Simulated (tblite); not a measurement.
## Geometry relaxation of TaH$_{3}$ClO$_{3}$F (part 1 of 2)

TaH$_{3}$ClO$_{3}$F, computed with GFN1-xTB, R-SCC (tblite 0.8.0).

The geometry: force field.

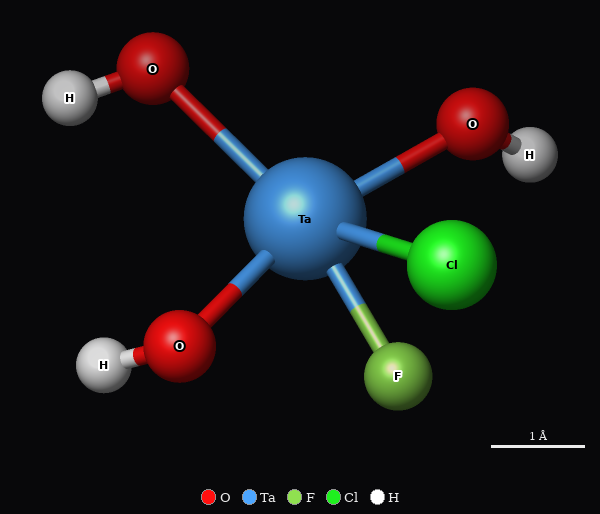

*The starting structure (ball-and-stick view, seen at a tilt). Sticks mark near contacts.*

Bond lengths as drawn: Cl–Ta 2.50 Å, F–Ta 2.07 Å, H–O 0.95 to 1.01 Å and O–Ta 2.13 to 2.44 Å.

**Input (job.py)**
```python
# GFN1-xTB geometry optimisation with ASE
import json
import numpy as np
from ase.io import read
from tblite.ase import TBLite
from ase.units import kJ, mol as mol_
from ase.units import Debye
from ase.optimize import BFGS

mol = read("geom.xyz")
start = mol.get_positions()

mol.calc = TBLite(method="GFN1-xTB", multiplicity=1, verbosity=0)
opt = BFGS(mol, trajectory="opt.traj", logfile="-")
done = opt.run(fmax=0.05, steps=400)
print("converged:", done, "after", opt.nsteps, "steps")
print(f"Potential energy: {mol.get_potential_energy() / (kJ / mol_):.6f} kJ/mol")
print(f"Dipole: {np.linalg.norm(mol.get_dipole_moment()) / Debye:.4f} D")
print("Charges:", np.round(mol.get_charges(), 4))
print("Final positions (angstrom):")
for a in mol:
    print(f"{a.symbol:<2} {a.x:12.6f} {a.y:12.6f} {a.z:12.6f}")
print(f"largest displacement {np.linalg.norm(mol.positions - start, axis=1).max():.4f} angstrom")
json.dump(dict(energy=mol.get_potential_energy(), forces=mol.get_forces().tolist(), dipole=mol.get_dipole_moment().tolist(), charges=mol.get_charges().tolist(),
               symbols=mol.get_chemical_symbols(), start=start.tolist(), final=mol.positions.tolist(), success=bool(done)), open("results.json", "w"))
```

**File geom.xyz**
```
9

O      0.543500    -2.342300     0.473000
Ta    -0.128700    -0.043800     0.014900
O      1.760800     0.713300    -0.774900
O     -2.061100    -0.040600     0.917900
F     -0.341200     1.877900    -0.735000
Cl    -0.355200     2.227200     1.040000
H      1.398000    -2.539100     0.095500
H      2.185000     0.084100    -1.418600
H     -2.912600     0.016900     0.370100
```

Run as:
```bash
python job.py
```

**Output**
```
Step     Time          Energy          fmax
BFGS:    0 19:06:24     -734.808583        4.930236
BFGS:    1 19:06:24     -735.854194        4.910151
BFGS:    2 19:06:24     -738.145177        5.704881
BFGS:    3 19:06:24     -740.002000        4.239483
BFGS:    4 19:06:24     -741.097810        3.919773
BFGS:    5 19:06:24     -741.488859        2.050020
BFGS:    6 19:06:24     -741.705522        3.190246
BFGS:    7 19:06:24     -741.938794        2.415319
BFGS:    8 19:06:24     -742.408772        2.738101
BFGS:    9 19:06:24     -742.636783        1.816652
BFGS:   10 19:06:24     -742.815212        1.499120
BFGS:   11 19:06:24     -742.866492        0.660468
BFGS:   12 19:06:24     -742.902971        0.709538
BFGS:   13 19:06:24     -742.980311        1.311377
BFGS:   14 19:06:24     -743.040277        0.934586
BFGS:   15 19:06:24     -743.061581        0.471070
BFGS:   16 19:06:24     -743.080225        0.586867
BFGS:   17 19:06:24     -743.113677        0.981965
BFGS:   18 19:06:24     -743.149029        1.145693
BFGS:   19 19:06:24     -743.175330        0.802846
BFGS:   20 19:06:24     -743.191626        0.268110
BFGS:   21 19:06:24     -743.197563        0.298865
BFGS:   22 19:06:24     -743.202909        0.407474
BFGS:   23 19:06:24     -743.211424        0.372513
BFGS:   24 19:06:24     -743.218084        0.317394
BFGS:   25 19:06:24     -743.222605        0.253309
BFGS:   26 19:06:24     -743.226107        0.210767
BFGS:   27 19:06:24     -743.228102        0.176933
BFGS:   28 19:06:24     -743.229675        0.164625
BFGS:   29 19:06:24     -743.231422        0.170173
BFGS:   30 19:06:24     -743.233202        0.119282
BFGS:   31 19:06:24     -743.234018        0.055599
BFGS:   32 19:06:24     -743.234307        0.057571
BFGS:   33 19:06:24     -743.234579        0.043971
converged: True after 33 steps
Potential energy: -71711.235761 kJ/mol
Dipole: 4.0434 D
Charges: [-0.7305  2.0794 -0.7394 -0.723  -0.5091 -0.4445  0.3494  0.3571  0.3607]
Final positions (angstrom):
O      0.249991    -1.551113     0.409110
Ta    -0.123866     0.182828    -0.079806
O      1.562655     0.386648    -0.731630
O     -1.847710     0.002356     0.430874
F     -0.725868     1.002019    -1.606395
Cl     0.337263     1.596056     1.717740
H      1.013331    -2.126997     0.374892
H      2.400586     0.571960    -1.154623
H     -2.777883    -0.110159     0.622738
largest displacement 1.2940 angstrom
```

**Trajectory as extended XYZ (Å, eV, eV/Å), 34 frames, from step=0 to step=33**
```
9
Properties=species:S:1:pos:R:3:forces:R:3 step=0 energy=-734.80858
O     0.5435   -2.3423    0.4730   -0.8822   3.0590  -0.6867
Ta   -0.1287   -0.0438    0.0149    0.6548  -0.2122   0.2540
O     1.7608    0.7133   -0.7749   -1.3096  -2.6305  -0.0521
O    -2.0611   -0.0406    0.9179    0.3035  -0.3143  -2.8034
F    -0.3412    1.8779   -0.7350   -0.7828  -2.2277  -3.5328
Cl   -0.3552    2.2272    1.0400    0.3907   1.8174   4.5663
H     1.3980   -2.5391    0.0955    0.3075  -0.3352  -0.0007
H     2.1850    0.0841   -1.4186   -0.2682   0.9455   0.8967
H    -2.9126    0.0169    0.3701    1.5861  -0.1020   1.3588
9
Properties=species:S:1:pos:R:3:forces:R:3 step=1 energy=-735.85419
O     0.5309   -2.2986    0.4632    0.0804   2.8411  -1.0697
Ta   -0.1193   -0.0468    0.0185    0.3910   1.1828   0.2687
O     1.7421    0.6757   -0.7756   -1.8626  -1.9909   0.8549
O    -2.0568   -0.0451    0.8779    1.8931  -0.5997  -1.9612
F    -0.3524    1.8461   -0.7855   -0.8275  -2.9110  -3.6452
Cl   -0.3496    2.2532    1.1052    0.5019   1.3468   4.6951
H     1.4024   -2.5439    0.0955   -0.6507  -0.0599   0.3997
H     2.1812    0.0976   -1.4058    0.3601   0.1374   0.0055
H    -2.8899    0.0154    0.3895    0.1143   0.0534   0.4522
9
Properties=species:S:1:pos:R:3:forces:R:3 step=2 energy=-738.14518
O     0.5099   -2.1775    0.4293    1.5023   2.0570  -1.4771
Ta   -0.0968   -0.0338    0.0291   -0.1583   3.2529   0.9620
O     1.6803    0.5786   -0.7637   -2.9194  -1.1323   2.4785
O    -2.0198   -0.0623    0.7769    5.5642  -1.1286  -0.5581
F    -0.3849    1.7449   -0.9309   -0.9404  -2.5584  -1.6896
Cl   -0.3320    2.3198    1.2930    0.6542  -0.7366   1.9784
H     1.4001   -2.5533    0.1017   -2.0799   0.6982   0.8502
H     2.1800    0.1235   -1.3831    1.6739  -0.9067  -1.5728
H    -2.8482    0.0137    0.4307   -3.2965   0.4544  -0.9714
9
Properties=species:S:1:pos:R:3:forces:R:3 step=3 energy=-740.00200
O     0.4921   -2.0311    0.3845    2.5210   0.7338  -1.4372
Ta   -0.0731   -0.0031    0.0556   -0.6946   2.8553   0.6669
O     1.5899    0.4571   -0.7339   -1.9905  -1.3870   1.9930
O    -1.9312   -0.0895    0.6569    4.0094  -0.8325  -1.0976
F    -0.4285    1.6322   -1.0811   -0.8377  -1.8218  -0.0268
Cl   -0.3082    2.3757    1.4835    0.5445  -1.4352   0.1077
H     1.3873   -2.5561    0.1110   -3.1766   1.7928   0.9963
H     2.1919    0.1521   -1.3674    1.3978  -0.2297  -1.1272
H    -2.8317    0.0162    0.4738   -1.7733   0.3243  -0.0751
9
Properties=species:S:1:pos:R:3:forces:R:3 step=4 energy=-741.09781
O     0.5025   -1.8795    0.3253    2.0710  -0.6296  -0.5815
Ta   -0.0585    0.0425    0.0860   -1.8251   1.5525   0.4532
O     1.4889    0.3048   -0.6956    2.4705  -0.5451  -0.9086
O    -1.8295   -0.1210    0.5037    0.0107  -0.1314  -0.3267
F    -0.4820    1.5050   -1.2258   -0.5515  -1.2304   0.5449
Cl   -0.2795    2.4192    1.6711    0.4142  -1.6656  -0.6021
H     1.3368   -2.5312    0.1297   -3.0125   2.4212   0.6537
H     2.2097    0.1947   -1.3488   -0.6087   0.3598   0.7185
H    -2.7998    0.0190    0.5373    1.0314  -0.1315   0.0488
9
Properties=species:S:1:pos:R:3:forces:R:3 step=5 energy=-741.48886
O     0.5299   -1.8527    0.3053    0.2935   0.2722   0.0607
Ta   -0.0805    0.0717    0.0999    0.4090   1.2262  -0.5069
O     1.5039    0.2626   -0.7029    0.3302   0.0043   0.6192
O    -1.8091   -0.1295    0.4646   -1.1344  -0.0751   0.1740
F    -0.5018    1.4601   -1.2519   -0.4327  -1.0736   0.6252
Cl   -0.2672    2.4068    1.7059    0.3556  -1.6776  -0.6935
H     1.2869   -2.4932    0.1417   -1.4868   1.3924   0.2303
H     2.2029    0.2103   -1.3322    0.6185   0.1286  -0.4432
H    -2.7764    0.0175    0.5525    1.0471  -0.1975  -0.0658
9
Properties=species:S:1:pos:R:3:forces:R:3 step=6 energy=-741.70552
O     0.5469   -1.8271    0.2956   -2.2165   2.1769   0.7252
Ta   -0.0813    0.1109    0.0977    0.1656   0.5251  -0.4082
O     1.5156    0.2355   -0.6937    0.4523   0.4365   0.4251
O    -1.8215   -0.1359    0.4426    1.2066  -0.2551   0.0216
F    -0.5226    1.4124   -1.2566   -0.3226  -0.8282   0.5180
Cl   -0.2528    2.3673    1.7146    0.3483  -1.6185  -0.7349
H     1.2320   -2.4453    0.1520    0.8690  -0.6175  -0.2962
H     2.2122    0.2235   -1.3312    0.5141   0.1003  -0.3658
H    -2.7400    0.0124    0.5619   -1.0169   0.0805   0.1151
9
Properties=species:S:1:pos:R:3:forces:R:3 step=7 energy=-741.93879
O     0.5277   -1.7774    0.2982   -1.7475   1.4993   0.7294
Ta   -0.0833    0.1423    0.0920    0.5893   0.0118  -0.3766
O     1.5341    0.2192   -0.6864    0.2454   0.7354   0.4646
O    -1.8126   -0.1437    0.4227    0.8822  -0.1991   0.1534
F    -0.5418    1.3671   -1.2562   -0.2496  -0.5225   0.2920
Cl   -0.2380    2.3212    1.7151    0.3368  -1.5268  -0.7390
H     1.2069   -2.4216    0.1550    0.3512  -0.1343  -0.1956
H     2.2217    0.2365   -1.3308    0.5779   0.0892  -0.4402
H    -2.7261    0.0100    0.5734   -0.9856   0.0470   0.1121
9
Properties=species:S:1:pos:R:3:forces:R:3 step=8 energy=-742.40877
O     0.4519   -1.6517    0.3322   -0.5853   0.2933   0.4701
Ta   -0.0752    0.2183    0.0619    1.2277  -2.1689   1.1339
O     1.6190    0.2216   -0.6649   -0.8768   0.9626   0.9235
O    -1.8035   -0.1627    0.3993    1.0370  -0.1396   0.1948
F    -0.5928    1.2543   -1.2159   -0.4551   1.1197  -1.6163
Cl   -0.1923    2.1368    1.6527    0.3663  -0.9953  -0.4713
H     1.1252   -2.3357    0.1602   -0.5417   0.7619   0.0500
H     2.2583    0.2714   -1.3419    0.9649   0.1145  -0.8572
H    -2.7021    0.0014    0.5993   -1.1370   0.0518   0.1724
9
Properties=species:S:1:pos:R:3:forces:R:3 step=9 energy=-742.63678
O     0.4142   -1.6032    0.3518    0.2025  -0.6376   0.3201
Ta   -0.0581    0.2098    0.0688    0.7578  -1.5247   0.6334
O     1.6412    0.2354   -0.6487   -0.1239   0.9054   0.0383
O    -1.7890   -0.1702    0.3930   -0.2880   0.0010   0.5289
F    -0.6167    1.2336   -1.2255   -0.1988   0.8865  -1.3967
Cl   -0.1718    2.0605    1.6242    0.3995  -0.7178  -0.2304
H     1.0936   -2.2979    0.1615   -0.9513   1.1376   0.2226
H     2.2814    0.2867   -1.3547    0.1674   0.0802  -0.0095
H    -2.7064   -0.0012    0.6125    0.0347  -0.1307  -0.1066
9
Properties=species:S:1:pos:R:3:forces:R:3 step=10 energy=-742.81521
O     0.3635   -1.5742    0.3933    0.8770  -1.2113   0.1047
Ta   -0.0324    0.1765    0.0785   -0.3010  -0.0969  -0.5368
O     1.6883    0.2947   -0.6365   -0.4681   0.2988  -0.0100
O    -1.7897   -0.1752    0.4236   -0.1608  -0.0760   0.2937
F    -0.6402    1.2411   -1.2291    0.1461   0.2042  -0.8015
Cl   -0.1423    1.9388    1.5467    0.5035   0.0496   0.5136
H     1.0511   -2.2396    0.1637   -0.8177   0.8003   0.3271
H     2.3078    0.2987   -1.3706   -0.0225   0.1225   0.2381
H    -2.7176   -0.0071    0.6133    0.2435  -0.0911  -0.1290
9
Properties=species:S:1:pos:R:3:forces:R:3 step=11 energy=-742.86649
O     0.3786   -1.5991    0.3912    0.0625  -0.2756   0.2838
Ta   -0.0362    0.1626    0.0768   -0.3228   0.2622  -0.5131
O     1.6692    0.2959   -0.6392   -0.2299   0.2586  -0.1379
O    -1.7887   -0.1745    0.4268   -0.2008  -0.0463   0.2653
F    -0.6329    1.2576   -1.2491    0.1761  -0.0842  -0.4370
Cl   -0.1408    1.9639    1.5648    0.4781  -0.2787   0.2320
H     1.0554   -2.2434    0.1663   -0.1334   0.1390   0.0943
H     2.3030    0.2974   -1.3652   -0.1201   0.1324   0.3427
H    -2.7190   -0.0069    0.6106    0.2903  -0.1074  -0.1302
9
Properties=species:S:1:pos:R:3:forces:R:3 step=12 energy=-742.90297
O     0.3761   -1.5970    0.4004   -0.4857   0.2947   0.4251
Ta   -0.0403    0.1633    0.0675   -0.2842   0.2223  -0.4766
O     1.6630    0.3014   -0.6381   -0.1264   0.2365  -0.2322
O    -1.7860   -0.1785    0.4279   -0.1299  -0.0217   0.1989
F    -0.6354    1.2518   -1.2713    0.1638  -0.1235  -0.3443
Cl   -0.1227    1.9444    1.5720    0.4515  -0.2437   0.2169
H     1.0412   -2.2275    0.1707    0.4416  -0.4074  -0.0874
H     2.3055    0.3057   -1.3584   -0.1670   0.1314   0.3931
H    -2.7127   -0.0100    0.6121    0.1362  -0.0885  -0.0935
9
Properties=species:S:1:pos:R:3:forces:R:3 step=13 energy=-742.98031
O     0.3609   -1.5874    0.4316   -0.8810   0.8102   0.4499
Ta   -0.0540    0.1661    0.0363   -0.2175   0.1724  -0.2254
O     1.6427    0.3217   -0.6392    0.0127   0.1282  -0.2948
O    -1.7806   -0.1884    0.4358    0.1151   0.0659  -0.0371
F    -0.6378    1.2380   -1.3340    0.0822  -0.2132  -0.1280
Cl   -0.0701    1.8951    1.5952    0.3722  -0.2014   0.1298
H     1.0173   -2.1999    0.1794    0.9483  -0.8701  -0.2517
H     2.3089    0.3271   -1.3352   -0.1164   0.1365   0.3318
H    -2.6988   -0.0187    0.6131   -0.3155  -0.0285   0.0255
9
Properties=species:S:1:pos:R:3:forces:R:3 step=14 energy=-743.04028
O     0.3372   -1.5655    0.4700   -0.4607   0.5187   0.1830
Ta   -0.0703    0.1744   -0.0001   -0.1095   0.0861   0.0786
O     1.6208    0.3432   -0.6430    0.1003   0.0375  -0.2900
O    -1.7728   -0.1983    0.4400   -0.0295   0.2299  -0.1914
F    -0.6420    1.2140   -1.4063   -0.0078  -0.2409   0.0270
Cl   -0.0054    1.8348    1.6246    0.2738  -0.1372   0.0481
H     0.9955   -2.1738    0.1873    0.6958  -0.6105  -0.1290
H     2.3135    0.3539   -1.3061    0.0269   0.1379   0.1823
H    -2.6879   -0.0289    0.6164   -0.4892  -0.0214   0.0914
9
Properties=species:S:1:pos:R:3:forces:R:3 step=15 energy=-743.06158
O     0.3257   -1.5511    0.4874   -0.0016   0.1189  -0.0520
Ta   -0.0786    0.1819   -0.0151   -0.0087  -0.0171   0.1751
O     1.6120    0.3518   -0.6479    0.0253   0.0143  -0.1948
O    -1.7717   -0.1989    0.4374   -0.2739   0.3322  -0.1911
F    -0.6452    1.1963   -1.4389   -0.0478  -0.2072   0.0507
Cl    0.0285    1.8042    1.6401    0.2250  -0.0893   0.0298
H     0.9890   -2.1649    0.1912    0.3045  -0.2346   0.0540
H     2.3176    0.3686   -1.2912    0.1643   0.1351   0.0474
H    -2.6888   -0.0342    0.6198   -0.3870  -0.0523   0.0810
9
Properties=species:S:1:pos:R:3:forces:R:3 step=16 energy=-743.08023
O     0.3207   -1.5396    0.4970    0.3335  -0.2091  -0.2188
Ta   -0.0849    0.1886   -0.0224    0.0475  -0.1192   0.1882
O     1.6047    0.3567   -0.6549   -0.0107   0.0156  -0.1316
O    -1.7769   -0.1925    0.4309   -0.4085   0.3933  -0.1513
F    -0.6486    1.1778   -1.4619   -0.0731  -0.1578   0.0487
Cl    0.0573    1.7820    1.6540    0.1866  -0.0574   0.0202
H     0.9883   -2.1620    0.1962   -0.0275   0.0853   0.2058
H     2.3240    0.3817   -1.2796    0.2228   0.1299  -0.0174
H    -2.6962   -0.0392    0.6237   -0.2707  -0.0806   0.0564
9
Properties=species:S:1:pos:R:3:forces:R:3 step=17 energy=-743.11368
O     0.3182   -1.5232    0.5084    0.6748  -0.5908  -0.3997
Ta   -0.0958    0.1976   -0.0304    0.0979  -0.2512   0.1248
O     1.5914    0.3659   -0.6716   -0.0007   0.0171  -0.0743
O    -1.7949   -0.1704    0.4159   -0.5252   0.4460  -0.0444
F    -0.6553    1.1420   -1.4994   -0.1047  -0.0826   0.0511
Cl    0.1119    1.7441    1.6791    0.1205  -0.0211   0.0035
H     0.9919   -2.1600    0.2090   -0.4348   0.4850   0.3787
H     2.3402    0.4072   -1.2593    0.2032   0.1172  -0.0312
H    -2.7191   -0.0496    0.6312   -0.0309  -0.1196  -0.0086
```

Cost: the tblite run behind this (9 atoms in its input) took 0.89 s on one thread of Arm Neoverse V1. The host was shared with other jobs, which can slow a run.
